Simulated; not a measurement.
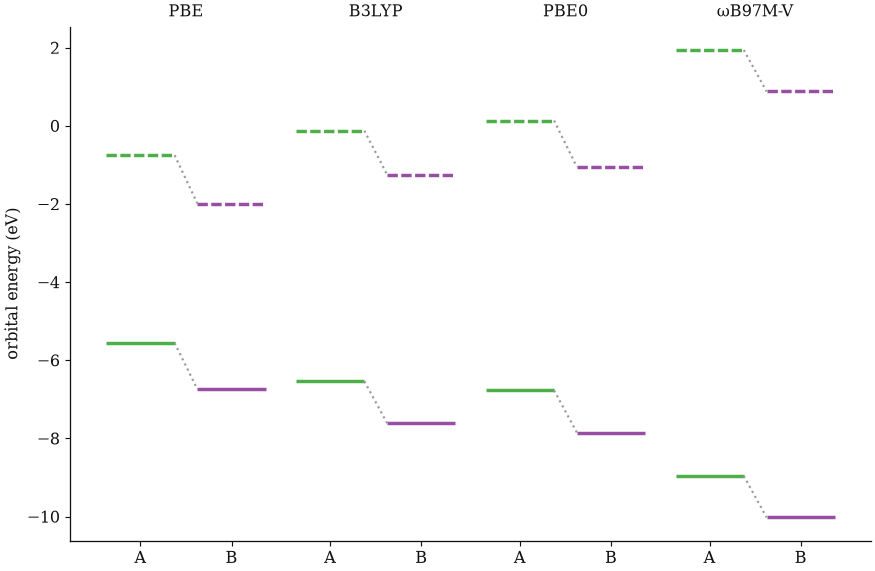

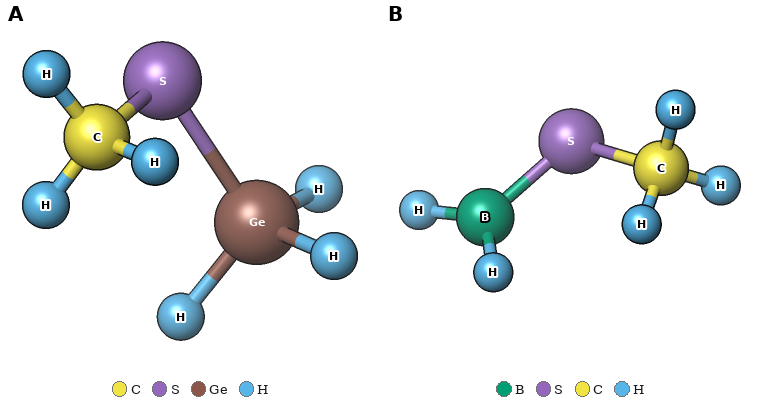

One change: A, CH₆GeS (SMILES C[S][GeH3]), becomes B, CH₅BS (SMILES BSC). GeH₃ on S is replaced by BH₂. HOMO (solid) and LUMO (dashed) computed in def2-TZVPP at PBE0-D4/def2-TZVP geometries, both minima by their frequencies, gas phase. Empty levels above zero depend strongly on the basis.

What does the change do to HOMO and LUMO?

Answer. PBE: the HOMO falls by 1.18 eV, the LUMO falls by 1.24 eV, and the separation goes from 4.80 to 4.75 eV. B3LYP: the HOMO falls by 1.07 eV, the LUMO falls by 1.12 eV, and the separation goes from 6.41 to 6.36 eV. PBE0: the HOMO falls by 1.08 eV, the LUMO falls by 1.19 eV, and the separation goes from 6.90 to 6.80 eV. ωB97M-V: the HOMO falls by 1.06 eV, the LUMO falls by 1.06 eV, and the separation goes from 10.90 to 10.90 eV.

Do the functionals agree on the effect?

Answer. They agree on the direction for both levels; the HOMO shift lies between −1.18 and −1.06 eV and the LUMO shift between −1.24 and −1.06 eV, while the separations themselves differ by up to 6.1 eV between functionals.
